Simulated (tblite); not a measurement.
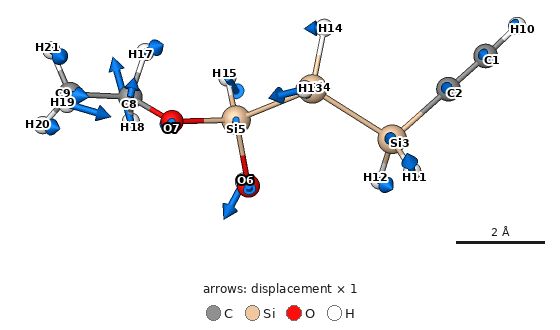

This is a relaxation of C$_{4}$H$_{12}$O$_{2}$Si$_{3}$. The starting structure is drawn; blue arrows show the displacements, at their true length. The two geometries are superimposed by the best rigid fit.

Style: ball-and-stick. Shown at a tilt.

Computed with GFN2-xTB geometry optimisation, gas phase (tblite). 

### Describe the change and its energy.

The atom that moves furthest after the best rigid fit is an H atom (1.55 Å). By element the largest moves are H 1.55 Å, O 1.36 Å, Si 0.92 Å, C 0.57 Å. Among the contacts that change: O–Si 1.728 → 1.625 Å, Si–Si 2.207 → 2.295 Å, Si–Si 2.241 → 2.318 Å, C–H 1.123 → 1.087 Å. Among the angles between lasting bonds that change: Si–O–C 106.5° → 127.1°, Si–Si–H 106.5° → 118.0°, Si–O–H 109.8° → 120.0°. Among other motions, groups turn about O–Si by about 85°, O–Si by about 75°, C–C by about 50°. After 140 geometry steps the energy has fallen by 30.2 kcal/mol.

The GFN2-xTB geometry optimisation behind this (21 atoms in its input) took 2.8 s of wall time on one thread of Arm Neoverse N1, with a peak memory of 0.19 GiB. The host was shared, so the time is rough.
